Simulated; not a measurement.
# Ti₂CS₂ MXene bilayer: how its atoms lie

Ti₂CS₂ MXene bilayer; a = 3.161 Å in the plane. This is the relaxed structure, by PBE with D3(BJ) dispersion.

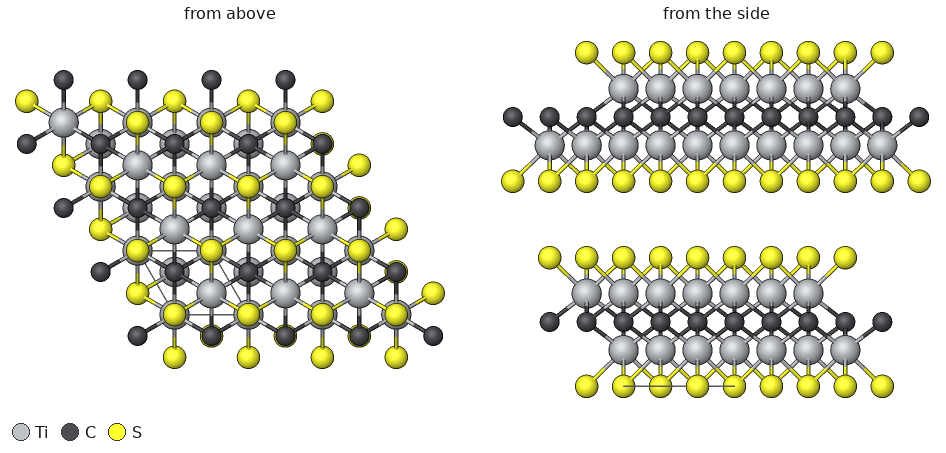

Two layers lie on one another. The gap between them, from the highest nuclei of one to the lowest of the next, measures 3.27 Å, and no bonds cross it. Atoms on its two sides lie straight above one another. Around each Ti lie three S and three C, at the corners of a distorted octahedron, 2.19–2.39 Å away. Seen from above, the upper and lower neighbours of Ti show at different places, turned by about 60°, which tells the octahedron from a prism.

Measured cost: 54 s on 4 threads of Arm Neoverse V2, shared host (cell relaxation, PBE-D3(BJ), Ti2CS2, 10 atoms, k-mesh 12×12×1, cutoff 420 eV).
